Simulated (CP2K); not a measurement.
# AlSiNH5SBr (SMILES N[SiH2][Al]([SH])[Br]) at AM1

What is the vertical singlet–triplet gap of AlSiNH5SBr at AM1? 

The calculation is run with CP2K 2026.2.

2 further runs of the same task are left out: 2 set aside as unsound or not needed.

## Step 1: The system as given

The species is AlSiNH5SBr (10 atoms), meant as a singlet with charge 0. As SMILES, `N[SiH2][Al]([SH])[Br]`. Geometry: a rough force-field guess. This is one conformer, not always the lowest.

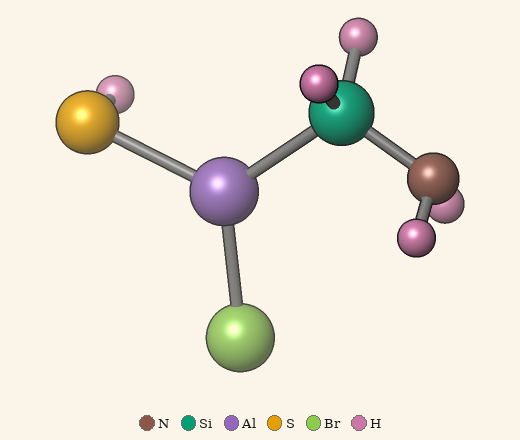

Viewed from a chosen angle; nitrogen brown, silicon teal, aluminium purple, sulfur amber, bromine green, hydrogen pink.

## Step 2: Energy and gradient at AM1

Input file molecule.pdb:

```
HETATM    1 N    MOL A   1      -1.714  -0.189   1.350  1.00  0.00           N
HETATM    2 Si   MOL A   1      -0.133  -0.716   0.878  1.00  0.00          SI
HETATM    3 Al   MOL A   1       0.710   0.678  -0.832  1.00  0.00          AL
HETATM    4 S    MOL A   1       2.876   0.276  -1.676  1.00  0.00           S
HETATM    5 Br   MOL A   1      -0.544   2.484  -1.655  1.00  0.00          BR
HETATM    6 H    MOL A   1      -1.663   0.869   1.631  1.00  0.00           H
HETATM    7 H    MOL A   1      -2.312  -0.144   0.472  1.00  0.00           H
HETATM    8 H    MOL A   1      -0.174  -2.078   0.377  1.00  0.00           H
HETATM    9 H    MOL A   1       0.759  -0.648   2.095  1.00  0.00           H
HETATM   10 H    MOL A   1       2.276  -0.583  -2.638  1.00  0.00           H
END
```

Input file gas.inp:

```
&FORCE_EVAL
    METHOD QS
    &DFT
        CHARGE 0
        MULTIPLICITY 1
        ! Quickstep
        &QS
            METHOD AM1
            EPS_DEFAULT 1.0E-10
            &SE
                &COULOMB
                    CUTOFF [angstrom] 50
                    RC_RANGE [angstrom] 0
                &END COULOMB
                &EXCHANGE
                    CUTOFF [angstrom] 50
                    RC_RANGE [angstrom] 0
                &END EXCHANGE
            &END SE
        &END QS
        &POISSON
            PERIODIC NONE
            POISSON_SOLVER ANALYTIC
        &END POISSON
        &SCF
            SCF_GUESS ATOMIC
            EPS_SCF 1.0E-06
            MAX_SCF 100
            ADDED_MOS 8
            &DIAGONALIZATION
                ALGORITHM STANDARD
            &END DIAGONALIZATION
            &MIXING
                METHOD DIRECT_P_MIXING
                ALPHA 0.4
            &END MIXING
        &END SCF
        &PRINT
            &MOMENTS
                PERIODIC F
                REFERENCE COM
                MAX_MOMENT 1
            &END MOMENTS
            &MO ON
                ENERGIES T
                OCCUPATION_NUMBERS T
                NDIGITS 6
                &EACH
                    QS_SCF 0
                &END EACH
                ADD_LAST NUMERIC
            &END MO
            &HIRSHFELD OFF
            &END HIRSHFELD
        &END PRINT
    &END DFT
    &SUBSYS
        ! box in angstrom
        &CELL
            ABC [angstrom] 21.2 20.6 20.7
            PERIODIC NONE
        &END CELL
        &TOPOLOGY
            COORD_FILE_NAME molecule.pdb
            COORD_FILE_FORMAT PDB
            CONN_FILE_FORMAT OFF
            &CENTER_COORDINATES
            &END CENTER_COORDINATES
        &END TOPOLOGY
    &END SUBSYS
    &PRINT
        &FORCES ON
        &END FORCES
    &END PRINT
&END FORCE_EVAL

&GLOBAL
    PROJECT_NAME gas
    RUN_TYPE ENERGY_FORCE
    PRINT_LEVEL MEDIUM
&END GLOBAL
```

Started as:

```
OMP_NUM_THREADS=1 cp2k.psmp gas.inp > gas.out
```

Standard output, shortened:

```text
CP2K| version string:                                       CP2K version 2026.2
[...]
 GLOBAL| Method name                                                        CP2K
[...]
 GLOBAL| Run type                                                   ENERGY_FORCE
[...]
                             - Atoms:                                         10
[...]
                             - Spherical basis functions:                     25
[...]
 Number of electrons:                                                         30
[...]
     1 P_Mix/Diag. 0.40E+00    0.0     0.84715039       -30.4825608380 -3.05E+01
[...]
    18 DIIS/Diag.  0.17E-06    0.0     0.00000052       -35.2260801031 -3.04E-11
  *** SCF run converged in    18 steps ***
  Core-core repulsion energy [eV]:                           1597.38887427499731
  Core Hamiltonian energy [eV]:                             -1537.65939406734310
  Two-electron integral energy [eV]:                        -2036.55973531092900
  Electronic energy [eV]:                                   -2555.93926172280771
  Total energy [eV]:                                         -958.55038744781018
  Atomic reference energy [eV]:                               957.24194189902244
  Heat of formation [kcal/mol]:                               -30.17347355389590
[...]
 SE_DIPOLE| Moment [Debye]          1.78650123       1.48207918      -0.24603881
 SE_DIPOLE| Derivative [a.u.]       0.00000000       0.00000000       0.00000000
 ENERGY| Total FORCE_EVAL ( QS ) energy [hartree]            -35.226080103120836
 FORCES| Atomic forces [hartree/bohr]
 FORCES|   Atom     x               y               z               |f|
 FORCES|      1 -8.35929032E-03  7.90211348E-02 -4.79103862E-02   9.27880520E-02
 FORCES|      2 -2.90508449E-03 -1.29128614E-02  3.67461198E-02   3.90571226E-02
 FORCES|      3  2.74484703E-03  2.79115802E-02 -2.24119066E-02   3.59010314E-02
 FORCES|      4 -2.10838027E-02 -1.15698121E-02 -1.48342043E-02   2.82566966E-02
 FORCES|      5  1.69518837E-02 -2.29780644E-02  9.55164642E-03   3.01096621E-02
 FORCES|      6 -9.49299327E-03 -6.15553537E-02 -2.96751266E-03   6.23537058E-02
 FORCES|      7  1.22702443E-02 -9.32228328E-03  4.39854886E-02   4.66067277E-02
 FORCES|      8  2.24207971E-03 -3.43128320E-03 -3.94559192E-03   5.68931643E-03
 FORCES|      9 -4.10290612E-03  4.29238021E-04 -1.40478359E-02   1.46410306E-02
 FORCES|     10  1.17350221E-02  1.44077050E-02  1.58341828E-02   2.44133990E-02
 FORCES| Sum     4.78783679E-16 -8.67361738E-16  5.13478149E-16
 FORCES| Total atomic force                                       1.11588978E-15
[...]
```

It took 0.46 s on 1 thread of Arm Neoverse N1, shared host; peak memory 0.13 GiB.

## Step 3: The triplet at the same level

molecule.pdb is that of step 2.

Input file calc.inp:

```
&GLOBAL
  PROJECT calc
  RUN_TYPE ENERGY_FORCE
  PRINT_LEVEL MEDIUM
&END GLOBAL

&FORCE_EVAL
  METHOD Quickstep
  &DFT
    MULTIPLICITY 3
    UKS T
    ! Quickstep
    &QS
      METHOD AM1
      EPS_DEFAULT 1.0E-10
      &SE
        &COULOMB
          CUTOFF [angstrom] 50
          RC_RANGE [angstrom] 0
        &END COULOMB
        &EXCHANGE
          CUTOFF [angstrom] 50
          RC_RANGE [angstrom] 0
        &END EXCHANGE
      &END SE
    &END QS
    ! isolated system
    &POISSON
      PERIODIC NONE
      POISSON_SOLVER ANALYTIC
    &END POISSON
    &SCF
      SCF_GUESS ATOMIC
      EPS_SCF 1.0E-06
      MAX_SCF 30
      &OT
        MINIMIZER DIIS
        PRECONDITIONER FULL_SINGLE_INVERSE
      &END OT
      &OUTER_SCF
        EPS_SCF 1.0E-06
        MAX_SCF 10
      &END OUTER_SCF
    &END SCF
    ! extra output
    &PRINT
      &MOMENTS
        PERIODIC F
        REFERENCE COM
        MAX_MOMENT 1
      &END MOMENTS
      &MO_CUBES
        NLUMO 5
        NHOMO -1
        WRITE_CUBE F
      &END MO_CUBES
      &HIRSHFELD OFF
      &END HIRSHFELD
    &END PRINT
  &END DFT
  &SUBSYS
    &CELL
      ABC 21.2 20.6 20.7
      PERIODIC NONE
    &END CELL
    &TOPOLOGY
      COORD_FILE_NAME molecule.pdb
      COORD_FILE_FORMAT PDB
      CONN_FILE_FORMAT OFF
      &CENTER_COORDINATES
      &END CENTER_COORDINATES
    &END TOPOLOGY
  &END SUBSYS
  &PRINT
    &FORCES ON
    &END FORCES
  &END PRINT
&END FORCE_EVAL
```

Started as:

```
OMP_NUM_THREADS=1 cp2k.psmp -i calc.inp > calc.out 2>&1
```

Standard output, shortened:

```text
CP2K| version string:                                       CP2K version 2026.2
[...]
 GLOBAL| Method name                                                        CP2K
[...]
 GLOBAL| Run type                                                   ENERGY_FORCE
[...]
                             - Atoms:                                         10
[...]
                             - Spherical basis functions:                     25
[...]
 Number of electrons:                                                         16
[...]
     1 OT DIIS     0.80E-01    0.0     0.12437360       -31.0501111375 -3.11E+01
[...]
    16 OT DIIS     0.80E-01    0.0     0.00000069       -35.1797765872 -1.13E-09
  *** SCF run converged in    16 steps ***
  Core-core repulsion energy [eV]:                           1597.38887427499731
  Core Hamiltonian energy [eV]:                             -1514.35784174796618
  Two-electron integral energy [eV]:                        -2080.64287445886248
  Electronic energy [eV]:                                   -2554.67927897739719
  Total energy [eV]:                                         -957.29040470239988
  Atomic reference energy [eV]:                               957.24194189902244
  Heat of formation [kcal/mol]:                                -1.11757888390085
[...]
 SE_DIPOLE| Moment [Debye]         -2.71726350       1.51918340       1.41908962
 SE_DIPOLE| Derivative [a.u.]       0.00000000       0.00000000       0.00000000
 *** WARNING in qs_scf_post_se.F:140 :: Printing of MO cube files not ***
 *** implemented for Semi-Empirical method.                           ***
 ENERGY| Total FORCE_EVAL ( QS ) energy [hartree]            -35.179776587547401
[...]
```

Wall time 3.3 s (1 thread of Arm Neoverse N1, shared host); peak memory 0.14 GiB.

## Step 4: Outcome

Level: AM1.

| quantity | value |
| --- | --- |
| singlet: total energy | -35.22608 Eh |
| singlet: dipole moment | 2.33 D |
| singlet: HOMO energy | -9.06 eV |
| singlet: LUMO energy | -2.45 eV |
| singlet: HOMO–LUMO gap | 6.61 eV |
| singlet: heat of formation at this unrelaxed shape | -30.2 kcal/mol |
| singlet: largest force on an atom | 4.771 eV/Å |
| triplet: total energy | -35.17978 Eh |
| triplet: dipole moment | 3.42 D |
| triplet: heat of formation at this unrelaxed shape | -1.1 kcal/mol |
| triplet: largest force on an atom | 4.642 eV/Å |
| vertical energy of the triplet above the singlet | 1.260 eV |

At this shape the triplet lies 1.26 eV (122 kJ/mol) above the singlet. The largest force (singlet) is 4.77 eV/Å: the shape isn't a stationary point for this species at this level.
